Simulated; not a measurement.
**SiH$_{5}$BrO: geometry relaxation (part 1 of 2)**

- system: SiH$_{5}$BrO
- method: RKS r2SCANh-D4/def2-SVP

The input holds or restrains some coordinates. It belongs to a series of runs on one base structure; here: pulled along the bonds that form and break, towards end B. Figures and captions count atoms from 1; the log counts them from 0 in places.

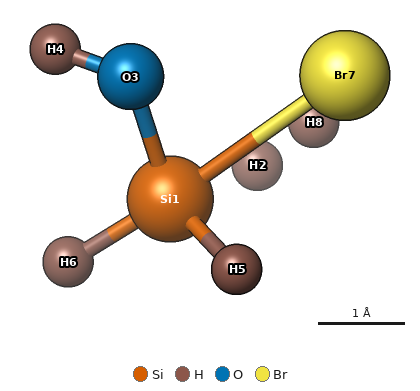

**Figure 1.** The structure as given in the input (ball-and-stick view, seen at a tilt; atoms are numbered from 1 in the order of the input).

### Input
```yaml
crystal:
  periodic: [false, false, false]
  atoms:
    - { symbol: Si, position_ang: [0.0, 0.0, 0.0] }
    - { symbol: H, position_ang: [0.0, 0.0, 1.81] }
    - { symbol: O, position_ang: [1.5842, 0.0, -0.5594] }
    - { symbol: H, position_ang: [1.9006, -0.9521, -0.6761] }
    - { symbol: H, position_ang: [-0.6877, 1.1914, -0.4862] }
    - { symbol: H, position_ang: [-0.6877, -1.1914, -0.4862] }
    - { symbol: Br, position_ang: [1.3688, 2.0643, 0.823] }
    - { symbol: H, position_ang: [0.5179, 0.781, 1.9196] }
basis:
  gaussian: { orbitals: def2-SVP }
hamiltonian:
  xc: r2scanh
  dispersion: d4
relax:
  f_tol: 0.15
  max_steps: 25
  restrain:
    - { distance: [0, 6], at: 2.31, k: 30.0 }
    - { distance: [7, 1], at: 0.66, k: 30.0 }
    - { distance: [0, 1], at: 2.66, k: 30.0 }
    - { distance: [7, 6], at: 2.75, k: 30.0 }
output:
  orbitals: {}
```

Launched with:
```bash
dft run input.yaml --threads 2 --pin off --max-ram 3072MiB --backend cpu --events-out ev --progress --plain --runs-dir out
```

### Log
```
The last accepted step is kept in [file] (removed where the run ends without a failure and the disk answers)
Engine: dft, aarch64-unknown-linux-gnu
Functional definition: r2SCANh
  parameter a = 0.1
  parameter k0 = 0.174
  parameter k1 = 0.065
  parameter a1 = 4.9479
  exchange = (1 - a)*r2scan_x(k0 = k0, k1 = k1, a1 = a1) + a*exact_x
  correlation = r2scan_c
917 factors; integrals over basis functions are off by at most 4.1e-4 eV
mean field evaluation 1: about -80031.4543 eV, gradient 4.7e1 eV
mean field evaluation 2: about -80000.7636 eV, gradient 1.2e2 eV
mean field evaluation 4: about -80035.5562 eV, gradient 3.9e0 eV
mean field evaluation 8: about -80035.5917 eV, gradient 4.1e-1 eV
mean field evaluation 16: about -80035.5922 eV, gradient 7.3e-5 eV
mean field -80035.59216117 eV, -2941.2537618503 hartree, gradient 7.3e-5 eV, S^2 0.000000; 0 other end points of the search recorded, 0 dependent functions left out
the calculation of the forces begins
reference -80035.59216893 eV, -2941.2537621353 hartree; 31, 31 occupied and 58, 58 virtual orbitals, 917 factors
relax step   1: F+E_penalty+E_count = -80035.63142009 eV  Δ(F+E_penalty+E_count) = +0.000e0 eV  max|allowed force component| = 4.168e0 eV/Å  E_restraint = 24.47837931 eV  max|allowed force component, restraints' pulls added| = 2.563e1 eV/Å  Δτ_max = 0.0000 Å  (26 SCF iters, accepted)
  distance Si 0 - Br 6 = 2.6100 Å
  distance H 7 - H 1 = 0.9435 Å
  distance Si 0 - H 1 = 1.8100 Å
  distance H 7 - Br 6 = 1.8903 Å
these checks for a lower state are left out or cut short: starts, cluster_reference, orbital_swaps, neighbouring_geometries, increment
917 factors; integrals over basis functions are off by at most 4.1e-4 eV
mean field -80035.49395968 eV, -2941.2501530118 hartree, gradient 2.5e-5 eV, S^2 0.000000; 0 other end points of the search recorded, 0 dependent functions left out
[... from here on the field's lines of each further geometry are left out, up to the last ...]
relax step   2: F+E_penalty+E_count = -80035.53275007 eV  Δ(F+E_penalty+E_count) = +9.867e-2 eV  max|allowed force component| = 3.143e0 eV/Å  E_restraint = 9.86692097 eV  max|allowed force component, restraints' pulls added| = 1.597e1 eV/Å  Δτ_max = 0.1948 Å  (34 SCF iters, accepted)
relax step   3: F+E_penalty+E_count = -80035.86479664 eV  Δ(F+E_penalty+E_count) = -3.320e-1 eV  max|allowed force component| = 3.442e0 eV/Å  E_restraint = 1.88618644 eV  max|allowed force component, restraints' pulls added| = 6.661e0 eV/Å  Δτ_max = 0.1947 Å  (33 SCF iters, accepted)
relax step   4: F+E_penalty+E_count = -80036.98241691 eV  Δ(F+E_penalty+E_count) = -1.118e0 eV  max|allowed force component| = 2.981e0 eV/Å  E_restraint = 0.02715894 eV  max|allowed force component, restraints' pulls added| = 2.383e0 eV/Å  Δτ_max = 0.1902 Å  (28 SCF iters, accepted)
relax step   5: F+E_penalty+E_count = -80037.52768732 eV  Δ(F+E_penalty+E_count) = -5.453e-1 eV  max|allowed force component| = 1.992e0 eV/Å  E_restraint = 0.04114453 eV  max|allowed force component, restraints' pulls added| = 9.605e-1 eV/Å  Δτ_max = 0.1947 Å  (27 SCF iters, accepted)
relax step   6: F+E_penalty+E_count = -80037.99249210 eV  Δ(F+E_penalty+E_count) = -4.648e-1 eV  max|allowed force component| = 7.810e-1 eV/Å  E_restraint = 0.08902733 eV  max|allowed force component, restraints' pulls added| = 1.300e0 eV/Å  Δτ_max = 0.1950 Å  (27 SCF iters, accepted)
relax step   7: F+E_penalty+E_count = -80038.35834528 eV  Δ(F+E_penalty+E_count) = -3.659e-1 eV  max|allowed force component| = 6.510e-1 eV/Å  E_restraint = 0.09419897 eV  max|allowed force component, restraints' pulls added| = 1.403e0 eV/Å  Δτ_max = 0.1953 Å  (26 SCF iters, accepted)
relax step   8: F+E_penalty+E_count = -80038.64096358 eV  Δ(F+E_penalty+E_count) = -2.826e-1 eV  max|allowed force component| = 8.969e-1 eV/Å  E_restraint = 0.07937745 eV  max|allowed force component, restraints' pulls added| = 8.087e-1 eV/Å  Δτ_max = 0.2000 Å  (26 SCF iters, accepted)
relax step   9: F+E_penalty+E_count = -80038.79520149 eV  Δ(F+E_penalty+E_count) = -1.542e-1 eV  max|allowed force component| = 8.747e-1 eV/Å  E_restraint = 0.10751848 eV  max|allowed force component, restraints' pulls added| = 1.154e0 eV/Å  Δτ_max = 0.1973 Å  (26 SCF iters, accepted)
relax step  10: F+E_penalty+E_count = -80038.82931124 eV  Δ(F+E_penalty+E_count) = -3.411e-2 eV  max|allowed force component| = 1.247e0 eV/Å  E_restraint = 0.06341609 eV  max|allowed force component, restraints' pulls added| = 1.314e-1 eV/Å  Δτ_max = 0.1999 Å  (26 SCF iters, accepted)
relax step  11: F+E_penalty+E_count = -80038.86372518 eV  Δ(F+E_penalty+E_count) = -3.441e-2 eV  max|allowed force component| = 1.348e0 eV/Å  E_restraint = 0.07450025 eV  max|allowed force component, restraints' pulls added| = 9.609e-1 eV/Å  Δτ_max = 0.1961 Å  (26 SCF iters, accepted)
relax step  12: F+E_penalty+E_count = -80038.91894653 eV  Δ(F+E_penalty+E_count) = -5.522e-2 eV  max|allowed force component| = 1.468e0 eV/Å  E_restraint = 0.06751972 eV  max|allowed force component, restraints' pulls added| = 4.576e-1 eV/Å  Δτ_max = 0.2000 Å  (26 SCF iters, accepted)
relax step  13: F+E_penalty+E_count = -80038.96727044 eV  Δ(F+E_penalty+E_count) = -4.832e-2 eV  max|allowed force component| = 1.523e0 eV/Å  E_restraint = 0.05875172 eV  max|allowed force component, restraints' pulls added| = 1.875e-1 eV/Å  Δτ_max = 0.1998 Å  (25 SCF iters, accepted)
relax step  14: F+E_penalty+E_count = -80039.01279694 eV  Δ(F+E_penalty+E_count) = -4.553e-2 eV  max|allowed force component| = 1.103e0 eV/Å  E_restraint = 0.09718965 eV  max|allowed force component, restraints' pulls added| = 9.939e-1 eV/Å  Δτ_max = 0.1956 Å  (27 SCF iters, accepted)
relax step  15: F+E_penalty+E_count = -80038.98915536 eV  Δ(F+E_penalty+E_count) = +2.364e-2 eV  max|allowed force component| = 1.628e0 eV/Å  E_restraint = 0.05680502 eV  max|allowed force component, restraints' pulls added| = 2.261e-1 eV/Å  Δτ_max = 0.1489 Å  (23 SCF iters, accepted)
relax step  16: F+E_penalty+E_count = -80038.98593216 eV  Δ(F+E_penalty+E_count) = +3.223e-3 eV  max|allowed force component| = 1.573e0 eV/Å  E_restraint = 0.05574048 eV  max|allowed force component, restraints' pulls added| = 4.025e-1 eV/Å  Δτ_max = 0.1169 Å  (24 SCF iters, rejected (line search))
the calculation of the forces begins
reference -80038.95921973 eV, -2941.3774989700 hartree; 31, 31 occupied and 58, 58 virtual orbitals, 917 factors
relax step  17: F+E_penalty+E_count = -80038.99718187 eV  Δ(F+E_penalty+E_count) = -8.027e-3 eV  max|allowed force component| = 1.595e0 eV/Å  E_restraint = 0.05726070 eV  max|allowed force component, restraints' pulls added| = 8.593e-2 eV/Å  Δτ_max = 0.0584 Å  (24 SCF iters, accepted)
  distance Si 0 - Br 6 = 2.2882 Å
  distance H 7 - H 1 = 0.7166 Å
  distance Si 0 - H 1 = 2.6701 Å
  distance H 7 - Br 6 = 2.7556 Å
917 factors; integrals over basis functions are off by at most 5.0e-4 eV
mean field evaluation 128: about -80025.7599 eV, gradient 8.3e1 eV
```

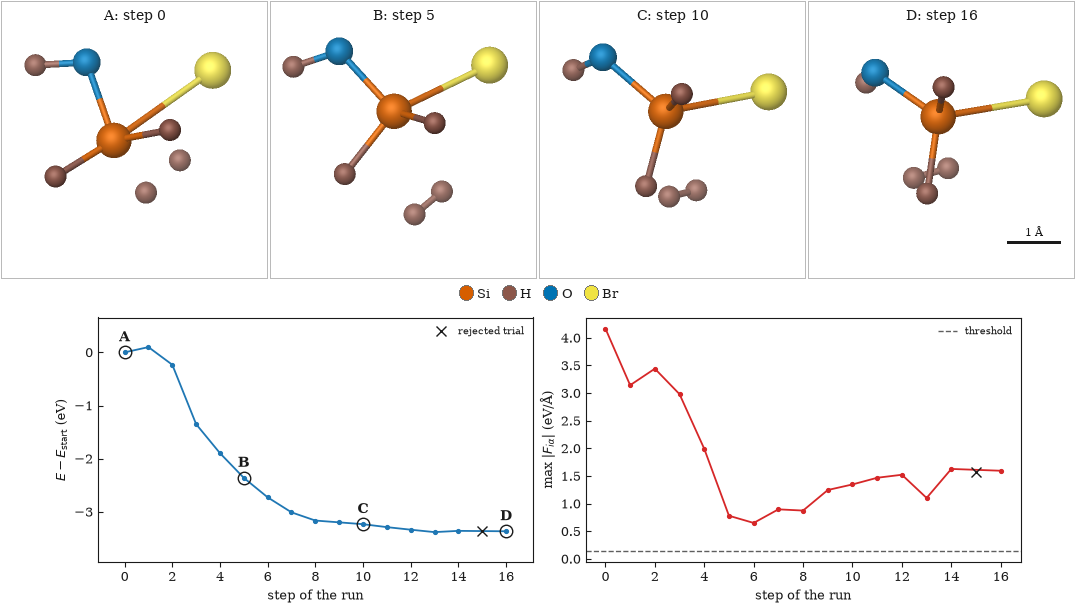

**Figure 2.** Frames of the restrained relaxation (ball-and-stick view, seen at a tilt) above the curves, on which the letters mark them (the first geometry is step 0 here and step 1 in the log).

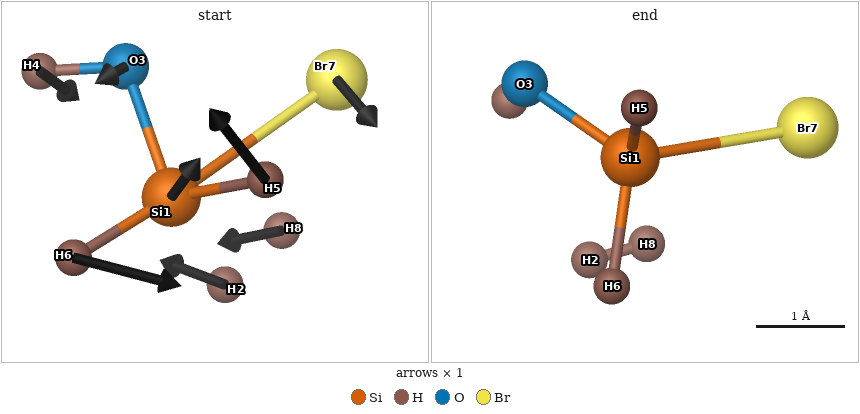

**Figure 3.** Before (left) and after (right) the restrained relaxation, at one scale (ball-and-stick view, seen at a tilt). The black arrows give the displacements, at true length. H6 moves most after the best rigid fit: 1.30 Å. By element the largest moves are H 1.30 Å, Br 0.91 Å, Si 0.67 Å, O 0.45 Å. Distances before and after: Si1–Br7 2.610 → 2.288 Å, H2–H8 0.944 → 0.717 Å, O3–H4 1.010 → 0.962 Å, Si1–O3 1.680 → 1.644 Å. New bonds form: H2–H8 (0.94 → 0.72 Å). Among the angles that change: H6–Si1–Br7 176.5° → 106.2°, O3–Si1–Br7 67.1° → 111.8°, H5–Si1–Br7 72.9° → 106.9°. After 16 geometry steps the energy has fallen by 3.366 eV. The largest force component goes from 4.2 to 1.6 eV/Å. The line search rejected the trial step at point 15 (counted from 0) and went back. (Atoms are counted from 1 in the order of the input.)

```
mean field -80038.95921201 eV, -2941.3774986863 hartree, gradient 3.1e-5 eV, S^2 0.000000; 1 other end points of the search recorded, 0 dependent functions left out
the calculation of the forces begins
reference -80038.95921973 eV, -2941.3774989700 hartree; 31, 31 occupied and 58, 58 virtual orbitals, 917 factors
Total energy: -80038.99718959 eV, -2941.3788943368 hartree
Atom 0 at     0.075678     0.566677    -0.421486 Å, force     0.051298     0.738408     0.039861 eV/Å
Atom 1 at     0.642235    -0.682225     1.869511 Å, force    -0.450272    -1.595450    -0.437564 eV/Å
Atom 2 at     1.323979    -0.462888    -0.714684 Å, force     0.066930    -0.055844     0.058762 eV/Å
Atom 3 at     1.757548    -0.864876     0.043660 Å, force     0.034785    -0.013139    -0.021771 eV/Å
Atom 4 at    -0.319207     1.101479    -1.741106 Å, force    -0.016162     0.008672     0.011376 eV/Å
Atom 5 at    -1.065222    -0.053004     0.291309 Å, force    -0.007975    -0.014004     0.027313 eV/Å
Atom 6 at     0.728785     2.352942     0.850722 Å, force    -0.186646    -0.368529    -0.444055 eV/Å
Atom 7 at     0.852305    -0.064905     2.166774 Å, force     0.508042     1.299884     0.766078 eV/Å
Dipole moment:    -0.036794    -0.361898     0.116116 e Å
```

### Trajectory as extended XYZ (Å, eV, eV/Å), 17 frames, from step=1 to step=17
```
8
Properties=species:S:1:pos:R:3:forces:R:3 step=1 energy=-80035.63142
Si    0.0000    0.0000    0.0000    1.3906   1.5666   0.0212
H     0.0000    0.0000    1.8100   -0.6016  -0.8124  -0.8613
O     1.5842    0.0000   -0.5594   -0.1678  -4.1675  -0.5299
H     1.9006   -0.9521   -0.6761   -0.3911   1.5048  -0.1803
H    -0.6877    1.1914   -0.4862   -0.9051  -0.2310   0.1321
H    -0.6877   -1.1914   -0.4862   -0.1777  -0.9364   0.3269
Br    1.3688    2.0643    0.8230    0.2407   2.1470   2.4696
H     0.5179    0.7810    1.9196    0.6120   0.9289  -1.3781
8
Properties=species:S:1:pos:R:3:forces:R:3 step=2 energy=-80035.53275
Si    0.0421    0.0784   -0.1302    1.9697   1.4877   0.1699
H     0.0006    0.0023    1.9983   -1.0404  -1.5265   0.0066
O     1.6157   -0.0252   -0.5828    0.0229  -3.1434  -0.8441
H     1.9001   -0.9569   -0.6803    0.0970   0.2212  -0.4199
H    -0.7056    1.2087   -0.4969   -1.5810   0.6382  -0.5795
H    -0.6829   -1.1920   -0.4805    0.2362  -0.1418   0.9041
Br    1.4010    2.1369    0.6989   -0.2750   1.5850   1.2863
H     0.4250    0.6409    2.0181    0.5706   0.8798  -0.5234
8
Properties=species:S:1:pos:R:3:forces:R:3 step=3 energy=-80035.86480
Si    0.1254    0.2037   -0.2538    0.5246   0.2143   0.8248
H    -0.0281   -0.0449    2.1778   -2.2910  -3.4423   0.4076
O     1.6564   -0.0641   -0.6202    1.2165  -1.9268  -1.3075
H     1.9037   -0.9811   -0.6915    0.3217  -0.9557  -0.4842
H    -0.7440    1.2407   -0.5253   -1.9870   1.1018  -1.1065
H    -0.6626   -1.1670   -0.4438    0.8288   0.9909   0.9086
Br    1.3960    2.1850    0.5552   -0.5882   1.0393   0.9534
H     0.3492    0.5210    2.1464    1.9746   2.9785  -0.1961
```

Time and hardware: the r2SCANh-D4/def2-SVP relaxation behind this (8 atoms in its input) took 53 s (wall time) on 2 threads of Arm Neoverse V1, with a peak memory of 0.2 GiB. The host was shared with other jobs. The program was a development build.
